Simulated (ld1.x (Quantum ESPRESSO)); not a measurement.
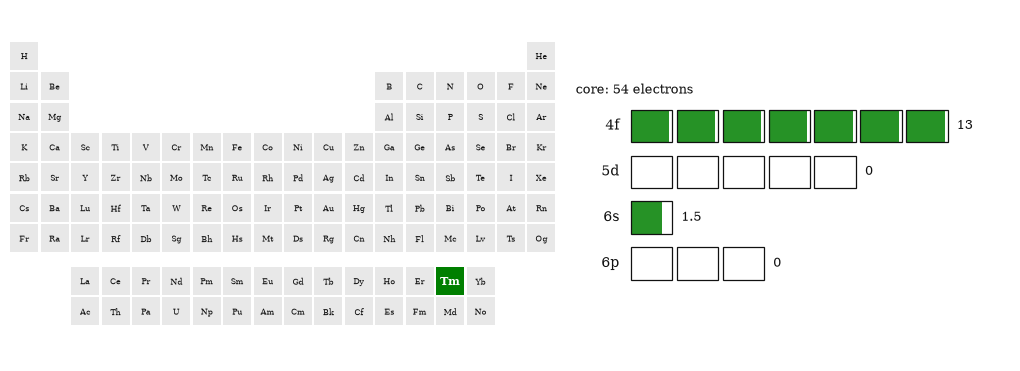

*Left, the place of thulium in the periodic table; right, the valence shells of the reference configuration: a box for each of the 2l + 1 orbitals, shaded by the share of the shell that is filled, with the electron count at the right.*

Pseudopotential generation: Tm (part 1 of 2)

Thulium (Tm, Z = 69), core [Xe], reference valence 4f13 5d0 6s1.5 6p0 (an ion of charge +0.5), valence charge 15. Computed at this level: TM potential, LDA (PZ), scalar-relativistic, made with ld1.x (Quantum ESPRESSO) 7.5.

### Input
```
 &input
   title='Tm', zed=69., rel=1, dft='PZ', iswitch=3,
   config='[Xe] 4f13 5d0 6s1.5 6p0',
   nld=4, rlderiv=3.75, eminld=-2.0, emaxld=5.0, deld=0.02
 /
 &inputp
   pseudotype=2, tm=.true., lloc=2,
   nlcc=.true., new_core_ps=.true.,
   file_pseudopw='Tm.UPF', file_wfcaegen='ae.wfc', file_wfcncgen='nc.wfc', file_beta='beta', file_chi='chi'
 /
4
6S  1  0   1.50   0.00  3.44  3.44  0.0
6P  2  1   0.00   0.00  3.45  3.45  0.0
4F  4  3  13.00   0.00  1.20  1.20  0.0
5D  3  2   0.00   0.00  2.70  2.70  0.0
 &test
   configts(1)='4f13 5d0 6s1.5 6p0'
 /
```

### Input of the test run
```
 &input
   title='Tm', zed=69., rel=1, dft='PZ', iswitch=2,
   config='[Xe] 4f13 5d0 6s1.5 6p0'
 /
 &test
   file_pseudo='Tm.UPF', nconf=10,
   configts(1)='4f13 5d0 6s1.5 6p0',
   configts(2)='4f13 5d0 6s2 6p0',
   configts(3)='4f13 5d0 6s1 6p0',
   configts(4)='4f13 5d0 6s0 6p0',
   configts(5)='4f12 5d1 6s2 6p0',
   configts(6)='4f12 5d0 6s2 6p0',
   configts(7)='4f13 5d1 6s0 6p0',
   configts(8)='4f13 5d0 6s1 6p1',
   configts(9)='4f13 5d0 6s1.5 6p0', lsdts(9)=1,
   configts(10)='4f13 5d0 6s2 6p0', lsdts(10)=1
 /
```

Launched with:
```bash
ld1.x < Tm.in > Tm.out
```

### The program's output
```
     Program LD1 v.7.5
     --------------------------- All-electron run ----------------------------

     Tm
     scalar relativistic calculation

     atomic number is 69.00
     dft =PZ   lsd =0 sic =0 latt =0  beta=0.20 tr2=1.0E-14
     Exchange-correlation= PZ
                           (   1   1   0   0   0   0   0)
     mesh =1269 r(mesh) = 101.07810 a.u. xmin = -7.00 dx = 0.01250
     1 Ry =  13.60569312 eV, c = 137.03599908

     n l     nl                  e(Ry)          e(Ha)          e(eV)
     1 0     1S 1( 2.00)     -4354.2316     -2177.1158    -59242.3393
     2 0     2S 1( 2.00)      -734.9042      -367.4521     -9998.8806
     2 1     2P 1( 6.00)      -649.1437      -324.5718     -8832.0499
     3 0     3S 1( 2.00)      -165.3070       -82.6535     -2249.1158
     3 1     3P 1( 6.00)      -139.3417       -69.6708     -1895.8399
     4 0     4S 1( 2.00)       -32.7079       -16.3539      -445.0131
     4 1     4P 1( 6.00)       -24.1717       -12.0859      -328.8733
     3 2     3D 1(10.00)      -107.2303       -53.6151     -1458.9425
     5 0     5S 1( 2.00)        -4.1737        -2.0868       -56.7860
     5 1     5P 1( 6.00)        -2.2263        -1.1132       -30.2910
     4 2     4D 1(10.00)       -12.8374        -6.4187      -174.6616
     4 3     4F 1(13.00)        -0.4798        -0.2399        -6.5275
     5 2     5D 1( 0.00)        -0.2753        -0.1376        -3.7455
     6 0     6S 1( 1.50)        -0.4891        -0.2446        -6.6552
     6 1     6P 1( 0.00)        -0.2433        -0.1217        -3.3105

     final scf error:  7.9E-15 reached in  28 iterations

     Etot =  -27117.863083 Ry,  -13558.931542 Ha, -368957.323263 eV

     Ekin =   29472.101279 Ry,   14736.050640 Ha,  400988.365696 eV
     Encl =  -66655.996617 Ry,  -33327.998308 Ha, -906901.034773 eV
     Eh   =   10619.270403 Ry,    5309.635201 Ha,  144482.534290 eV
     Exc  =    -553.238149 Ry,    -276.619074 Ha,   -7527.188475 eV

     normalization and overlap integrals

     s(1S/1S) =  1.000000  <r> =   0.0200  <r2> =    0.0005  r(max) =   0.0126
     s(2S/2S) =  1.000000  <r> =   0.0849  <r2> =    0.0085  r(max) =   0.0718
     s(2P/2P) =  1.000000  <r> =   0.0754  <r2> =    0.0069  r(max) =   0.0588
     s(3S/3S) =  1.000000  <r> =   0.2212  <r2> =    0.0559  r(max) =   0.2026
     s(3P/3P) =  1.000000  <r> =   0.2205  <r2> =    0.0563  r(max) =   0.2001
     s(4S/4S) =  1.000000  <r> =   0.4981  <r2> =    0.2802  r(max) =   0.4623
     s(4P/4P) =  1.000000  <r> =   0.5288  <r2> =    0.3183  r(max) =   0.4860
     s(3D/3D) =  1.000000  <r> =   0.1999  <r2> =    0.0469  r(max) =   0.1638
     s(5S/5S) =  1.000000  <r> =   1.2297  <r2> =    1.7060  r(max) =   1.0952
     s(5P/5P) =  1.000000  <r> =   1.4736  <r2> =    2.4821  r(max) =   1.2566
     s(4D/4D) =  1.000000  <r> =   0.5719  <r2> =    0.3801  r(max) =   0.4983
     s(4F/4F) =  1.000000  <r> =   0.8083  <r2> =    0.9150  r(max) =   0.4921
     s(5D/5D) =  1.000000  <r> =   3.0537  <r2> =   11.6235  r(max) =   2.0460
     s(6S/6S) =  1.000000  <r> =   3.7093  <r2> =   15.5866  r(max) =   3.1689
     s(6P/6P) =  1.000000  <r> =   5.0371  <r2> =   28.8305  r(max) =   4.2776

     ------------------------ End of All-electron run ------------------------

     --------------------- Generating NC pseudopotential ---------------------

      Generating local pot.: lloc=2, matching radius rcloc =   2.7000

      Computing core charge for nlcc:

       r > 0.64 : true rho core
      Core charge pseudized with two Bessel functions
      Integrated core pseudo-charge :  35.70

      Wfc   6S  rcut= 3.459  Using Troullier-Martins method

      Wfc   6P  rcut= 3.459  Using Troullier-Martins method

      Wfc   4F  rcut= 1.210  Using Troullier-Martins method

     ------------------- End of pseudopotential generation -------------------

     --------------------------- All-electron run ----------------------------

     Tm
     scalar relativistic calculation

     atomic number is 69.00
     dft =PZ   lsd =0 sic =0 latt =0  beta=0.20 tr2=1.0E-14
     Exchange-correlation= PZ
                           (   1   1   0   0   0   0   0)
     mesh =1269 r(mesh) = 101.07810 a.u. xmin = -7.00 dx = 0.01250
     1 Ry =  13.60569312 eV, c = 137.03599908

     n l     nl                  e(Ry)          e(Ha)          e(eV)
     1 0     1S 1( 2.00)     -4354.2316     -2177.1158    -59242.3393
     2 0     2S 1( 2.00)      -734.9042      -367.4521     -9998.8806
     2 1     2P 1( 6.00)      -649.1437      -324.5718     -8832.0499
     3 0     3S 1( 2.00)      -165.3070       -82.6535     -2249.1158
     3 1     3P 1( 6.00)      -139.3417       -69.6708     -1895.8399
     4 0     4S 1( 2.00)       -32.7079       -16.3539      -445.0131
     4 1     4P 1( 6.00)       -24.1717       -12.0859      -328.8733
     3 2     3D 1(10.00)      -107.2303       -53.6151     -1458.9425
     5 0     5S 1( 2.00)        -4.1737        -2.0868       -56.7860
     5 1     5P 1( 6.00)        -2.2263        -1.1132       -30.2910
     4 2     4D 1(10.00)       -12.8374        -6.4187      -174.6616
     4 3     4F 1(13.00)        -0.4798        -0.2399        -6.5275
     5 2     5D 1( 0.00)        -0.2753        -0.1376        -3.7455
     6 0     6S 1( 1.50)        -0.4891        -0.2446        -6.6552
     6 1     6P 1( 0.00)        -0.2433        -0.1217        -3.3105

     final scf error:  7.9E-15 reached in  28 iterations

     Etot =  -27117.863083 Ry,  -13558.931542 Ha, -368957.323263 eV

     Ekin =   29472.101279 Ry,   14736.050640 Ha,  400988.365696 eV
     Encl =  -66655.996617 Ry,  -33327.998308 Ha, -906901.034773 eV
     Eh   =   10619.270403 Ry,    5309.635201 Ha,  144482.534290 eV
     Exc  =    -553.238149 Ry,    -276.619074 Ha,   -7527.188475 eV

     normalization and overlap integrals

     s(1S/1S) =  1.000000  <r> =   0.0200  <r2> =    0.0005  r(max) =   0.0126
     s(2S/2S) =  1.000000  <r> =   0.0849  <r2> =    0.0085  r(max) =   0.0718
     s(2P/2P) =  1.000000  <r> =   0.0754  <r2> =    0.0069  r(max) =   0.0588
     s(3S/3S) =  1.000000  <r> =   0.2212  <r2> =    0.0559  r(max) =   0.2026
     s(3P/3P) =  1.000000  <r> =   0.2205  <r2> =    0.0563  r(max) =   0.2001
     s(4S/4S) =  1.000000  <r> =   0.4981  <r2> =    0.2802  r(max) =   0.4623
     s(4P/4P) =  1.000000  <r> =   0.5288  <r2> =    0.3183  r(max) =   0.4860
     s(3D/3D) =  1.000000  <r> =   0.1999  <r2> =    0.0469  r(max) =   0.1638
     s(5S/5S) =  1.000000  <r> =   1.2297  <r2> =    1.7060  r(max) =   1.0952
     s(5P/5P) =  1.000000  <r> =   1.4736  <r2> =    2.4821  r(max) =   1.2566
     s(4D/4D) =  1.000000  <r> =   0.5719  <r2> =    0.3801  r(max) =   0.4983
     s(4F/4F) =  1.000000  <r> =   0.8083  <r2> =    0.9150  r(max) =   0.4921
     s(5D/5D) =  1.000000  <r> =   3.0537  <r2> =   11.6235  r(max) =   2.0460
     s(6S/6S) =  1.000000  <r> =   3.7093  <r2> =   15.5866  r(max) =   3.1689
     s(6P/6P) =  1.000000  <r> =   5.0371  <r2> =   28.8305  r(max) =   4.2776

     ------------------------ End of All-electron run ------------------------

     Computing logarithmic derivative in   3.75153
     Computing logarithmic derivative in   3.75153
     Computing the partial wave expansion
     R is outside the sphere for l=    0 j= 0.00
     R is outside the sphere for l=    1 j= 0.00
       no projector for channel:   2
     R is outside the sphere for l=    3 j= 0.00

     ---------------------- Testing the pseudopotential ----------------------

     Tm
     scalar relativistic calculation

     atomic number is 69.00   valence charge is 15.00
     dft =PZ   lsd =0 sic =0 latt =0  beta=0.20 tr2=1.0E-14
     mesh =1269 r(mesh) = 101.07810 xmin = -7.00 dx = 0.01250

     n l     nl             e AE (Ry)        e PS (Ry)    De AE-PS (Ry)
     4 3     4F   1(13.00)       -0.47976       -0.47975       -0.00001
     3 2     5D   1( 0.00)       -0.27529       -0.27529       -0.00000
     1 0     6S   1( 1.50)       -0.48915       -0.48915        0.00000
     2 1     6P   1( 0.00)       -0.24332       -0.24332       -0.00000

     eps = 5.8E-15  iter = 13

     Etot =  -27117.863083 Ry,  -13558.931542 Ha, -368957.323263 eV
     Etotps =  -332.229717 Ry,    -166.114859 Ha,   -4520.215583 eV

     Ekin =     455.494079 Ry,     227.747040 Ha,    6197.312659 eV
     Encl =    -441.302603 Ry,    -220.651301 Ha,   -6004.227787 eV
     Ehrt =     199.928184 Ry,      99.964092 Ha,    2720.161516 eV
     Ecxc =    -175.347783 Ry,     -87.673892 Ha,   -2385.728132 eV
     (Ecc =    -128.361791 Ry,     -64.180896 Ha,   -1746.451139 eV)
     Epseu=    -371.001594 Ry,    -185.500797 Ha,   -5047.733838 eV

     ---------------------- End of pseudopotential test ----------------------
```

### Output of the test run (extracts)
```
     ---------------------- Testing the pseudopotential ----------------------

     Tm
     scalar relativistic calculation

     atomic number is 69.00   valence charge is 15.00
     dft =PZ   lsd =0 sic =0 latt =0  beta=0.20 tr2=1.0E-14
     mesh =1269 r(mesh) = 101.07810 xmin = -7.00 dx = 0.01250

     n l     nl             e AE (Ry)        e PS (Ry)    De AE-PS (Ry)
     4 3     4F   1(13.00)       -0.47976       -0.47975       -0.00001
     3 2     5D   1( 0.00)       -0.27529       -0.27529       -0.00000
     1 0     6S   1( 1.50)       -0.48915       -0.48915        0.00000
     2 1     6P   1( 0.00)       -0.24332       -0.24332       -0.00000

     eps = 8.5E-15  iter =  9

     Etot =  -27117.863083 Ry,  -13558.931542 Ha, -368957.323262 eV
     Etotps =  -332.229718 Ry,    -166.114859 Ha,   -4520.215588 eV

     Ekin =     455.494082 Ry,     227.747041 Ha,    6197.312696 eV
     Encl =    -441.302604 Ry,    -220.651302 Ha,   -6004.227800 eV
     Ehrt =     199.928185 Ry,      99.964092 Ha,    2720.161528 eV
     Ecxc =    -175.347784 Ry,     -87.673892 Ha,   -2385.728135 eV
     (Ecc =    -128.361791 Ry,     -64.180896 Ha,   -1746.451139 eV)
     Epseu=    -371.001597 Ry,    -185.500799 Ha,   -5047.733878 eV

     ---------------------- End of pseudopotential test ----------------------

     ---------------------- Testing the pseudopotential ----------------------

     Tm
     scalar relativistic calculation

     atomic number is 69.00   valence charge is 15.00
     dft =PZ   lsd =0 sic =0 latt =0  beta=0.20 tr2=1.0E-14
     mesh =1269 r(mesh) = 101.07810 xmin = -7.00 dx = 0.01250

     n l     nl             e AE (Ry)        e PS (Ry)    De AE-PS (Ry)
     4 3     4F   1(13.00)       -0.24354       -0.24380        0.00026
     3 2     5D   1( 0.00)       -0.07011       -0.06973       -0.00038
     1 0     6S   1( 2.00)       -0.29669       -0.29644       -0.00026
     2 1     6P   1( 0.00)       -0.08604       -0.08604        0.00000

     eps = 1.4E-15  iter = 12

     Etot =  -27118.058820 Ry,  -13559.029410 Ha, -368959.986401 eV
     Etotps =  -332.425460 Ry,    -166.212730 Ha,   -4522.878793 eV
     dEtot_ae =      -0.195737 Ry
     dEtot_ps =      -0.195742 Ry,   Delta E=       0.000005 Ry

     Ekin =     455.269594 Ry,     227.634797 Ha,    6194.258381 eV
     Encl =    -444.856634 Ry,    -222.428317 Ha,   -6052.582841 eV
     Ehrt =     203.370530 Ry,     101.685265 Ha,    2766.997016 eV
     Ecxc =    -175.493336 Ry,     -87.746668 Ha,   -2387.708476 eV
     (Ecc =    -128.361791 Ry,     -64.180896 Ha,   -1746.451139 eV)
     Epseu=    -370.715613 Ry,    -185.357807 Ha,   -5043.842873 eV

     ---------------------- End of pseudopotential test ----------------------

     ---------------------- Testing the pseudopotential ----------------------

     Tm
     scalar relativistic calculation

     atomic number is 69.00   valence charge is 15.00
     dft =PZ   lsd =0 sic =0 latt =0  beta=0.20 tr2=1.0E-14
     mesh =1269 r(mesh) = 101.07810 xmin = -7.00 dx = 0.01250

     n l     nl             e AE (Ry)        e PS (Ry)    De AE-PS (Ry)
     4 3     4F   1(13.00)       -0.73918       -0.73961        0.00043
     3 2     5D   1( 0.00)       -0.50325       -0.50460        0.00134
     1 0     6S   1( 1.00)       -0.69437       -0.69527        0.00090
     2 1     6P   1( 0.00)       -0.41509       -0.41509        0.00000

     eps = 2.9E-15  iter =  7

     Etot =  -27117.567764 Ry,  -13558.783882 Ha, -368953.305244 eV
     Etotps =  -331.934077 Ry,    -165.967039 Ha,   -4516.193191 eV
     dEtot_ae =       0.295319 Ry
     dEtot_ps =       0.295641 Ry,   Delta E=      -0.000322 Ry

     Ekin =     455.763018 Ry,     227.881509 Ha,    6200.971754 eV
     Encl =    -437.381154 Ry,    -218.690577 Ha,   -5950.873756 eV
     Ehrt =     196.256195 Ry,      98.128098 Ha,    2670.201568 eV
     Ecxc =    -175.193373 Ry,     -87.596687 Ha,   -2383.627274 eV
     (Ecc =    -128.361791 Ry,     -64.180896 Ha,   -1746.451139 eV)
     Epseu=    -371.378763 Ry,    -185.689382 Ha,   -5052.865483 eV

     ---------------------- End of pseudopotential test ----------------------

     ---------------------- Testing the pseudopotential ----------------------

     Tm
     scalar relativistic calculation

     atomic number is 69.00   valence charge is 15.00
     dft =PZ   lsd =0 sic =0 latt =0  beta=0.20 tr2=1.0E-14
     mesh =1269 r(mesh) = 101.07810 xmin = -7.00 dx = 0.01250

     n l     nl             e AE (Ry)        e PS (Ry)    De AE-PS (Ry)
     4 3     4F   1(13.00)       -1.31373       -1.31930        0.00557  !
     3 2     5D   1( 0.00)       -1.00100       -1.01124        0.01025  !
     1 0     6S   1( 0.00)       -1.10803       -1.11726        0.00923  !
     2 1     6P   1( 0.00)       -0.75108       -0.75108        0.00000

     eps = 7.3E-15  iter = 10

     Etot =  -27116.662772 Ry,  -13558.331386 Ha, -368940.992193 eV
     Etotps =  -331.025134 Ry,    -165.512567 Ha,   -4503.826390 eV
     dEtot_ae =       1.200311 Ry
     dEtot_ps =       1.204584 Ry,   Delta E=      -0.004272 Ry

     Ekin =     456.462888 Ry,     228.231444 Ha,    6210.493978 eV
     Encl =    -428.604574 Ry,    -214.302287 Ha,   -5831.462311 eV
     Ehrt =     188.452761 Ry,      94.226381 Ha,    2564.030435 eV
     Ecxc =    -174.885277 Ry,     -87.442639 Ha,   -2379.435413 eV
     (Ecc =    -128.361791 Ry,     -64.180896 Ha,   -1746.451139 eV)
     Epseu=    -372.450932 Ry,    -186.225466 Ha,   -5067.453080 eV

     ---------------------- End of pseudopotential test ----------------------

     ---------------------- Testing the pseudopotential ----------------------

     Tm
     scalar relativistic calculation

     atomic number is 69.00   valence charge is 15.00
     dft =PZ   lsd =0 sic =0 latt =0  beta=0.20 tr2=1.0E-14
     mesh =1269 r(mesh) = 101.07810 xmin = -7.00 dx = 0.01250

     n l     nl             e AE (Ry)        e PS (Ry)    De AE-PS (Ry)
     4 3     4F   1(12.00)       -0.71697       -0.86246        0.14548  !
     3 2     5D   1( 1.00)       -0.15752       -0.17448        0.01696  !
     1 0     6S   1( 2.00)       -0.34114       -0.33643       -0.00470
     2 1     6P   1( 0.00)       -0.10241       -0.10241        0.00000

     eps = 3.7E-15  iter = 16

     Etot =  -27117.694119 Ry,  -13558.847059 Ha, -368955.024380 eV
     Etotps =  -332.004217 Ry,    -166.002108 Ha,   -4517.147490 eV
     dEtot_ae =       0.168965 Ry
     dEtot_ps =       0.225501 Ry,   Delta E=      -0.056536 Ry

     Ekin =     443.227245 Ry,     221.613623 Ha,    6030.413881 eV
     Encl =    -435.528778 Ry,    -217.764389 Ha,   -5925.670904 eV
     Ehrt =     195.393903 Ry,      97.696952 Ha,    2658.469484 eV
     Ecxc =    -174.243463 Ry,     -87.121732 Ha,   -2370.703089 eV
     (Ecc =    -128.361791 Ry,     -64.180896 Ha,   -1746.451139 eV)
     Epseu=    -360.853124 Ry,    -180.426562 Ha,   -4909.656863 eV

     ---------------------- End of pseudopotential test ----------------------

     ---------------------- Testing the pseudopotential ----------------------

     Tm
     scalar relativistic calculation

     atomic number is 69.00   valence charge is 15.00
     dft =PZ   lsd =0 sic =0 latt =0  beta=0.20 tr2=1.0E-14
     mesh =1269 r(mesh) = 101.07810 xmin = -7.00 dx = 0.01250

     n l     nl             e AE (Ry)        e PS (Ry)    De AE-PS (Ry)
     4 3     4F   1(12.00)       -1.37296       -1.88237        0.50941  !
     3 2     5D   1( 0.00)       -0.71244       -0.71244        0.00000
     1 0     6S   1( 2.00)       -0.81175       -0.81175        0.00000
     2 1     6P   1( 0.00)       -0.48763       -0.48763        0.00000

     eps = 1.3E-22  iter =  6

     Etot =  -27117.273246 Ry,  -13558.636623 Ha, -368949.298121 eV
     Etotps =  -152.573701 Ry,     -76.286851 Ha,   -2075.870959 eV
     dEtot_ae =       0.589837 Ry
     dEtot_ps =     179.656017 Ry,   Delta E=    -179.066180 Ry

     Ekin =     -24.211910 Ry,     -12.105955 Ha,    -329.419821 eV
     Encl =       0.000000 Ry,       0.000000 Ha,       0.000000 eV
     Ehrt =       0.000000 Ry,       0.000000 Ha,       0.000000 eV
     Ecxc =    -128.361791 Ry,     -64.180896 Ha,   -1746.451139 eV
     (Ecc =    -128.361791 Ry,     -64.180896 Ha,   -1746.451139 eV)

     ---------------------- End of pseudopotential test ----------------------

     ---------------------- Testing the pseudopotential ----------------------

     Tm
     scalar relativistic calculation

     atomic number is 69.00   valence charge is 15.00
     dft =PZ   lsd =0 sic =0 latt =0  beta=0.20 tr2=1.0E-14
     mesh =1269 r(mesh) = 101.07810 xmin = -7.00 dx = 0.01250

     n l     nl             e AE (Ry)        e PS (Ry)    De AE-PS (Ry)
     4 3     4F   1(13.00)       -0.62919       -0.61272       -0.01647  !
     3 2     5D   1( 1.00)       -0.43319       -0.43176       -0.00144
     1 0     6S   1( 0.00)       -0.64384       -0.64497        0.00113
     2 1     6P   1( 0.00)       -0.38058       -0.38058        0.00000

     eps = 7.5E-16  iter = 12

     Etot =  -27117.366275 Ry,  -13558.683138 Ha, -368950.563843 eV
     Etotps =  -331.731102 Ry,    -165.865551 Ha,   -4513.431578 eV
     dEtot_ae =       0.496808 Ry
     dEtot_ps =       0.498616 Ry,   Delta E=      -0.001807 Ry

     Ekin =     455.699162 Ry,     227.849581 Ha,    6200.102949 eV
     Encl =    -439.542613 Ry,    -219.771307 Ha,   -5980.281909 eV
     Ehrt =     197.968489 Ry,      98.984244 Ha,    2693.498507 eV
     Ecxc =    -175.334510 Ry,     -87.667255 Ha,   -2385.547544 eV
     (Ecc =    -128.361791 Ry,     -64.180896 Ha,   -1746.451139 eV)
     Epseu=    -370.521629 Ry,    -185.260815 Ha,   -5041.203582 eV
```

(Continued in part 2.) Outcome of the run: generated, with a ghost state.

The calculation behind this took 3.9 s on one thread (processor not recorded).
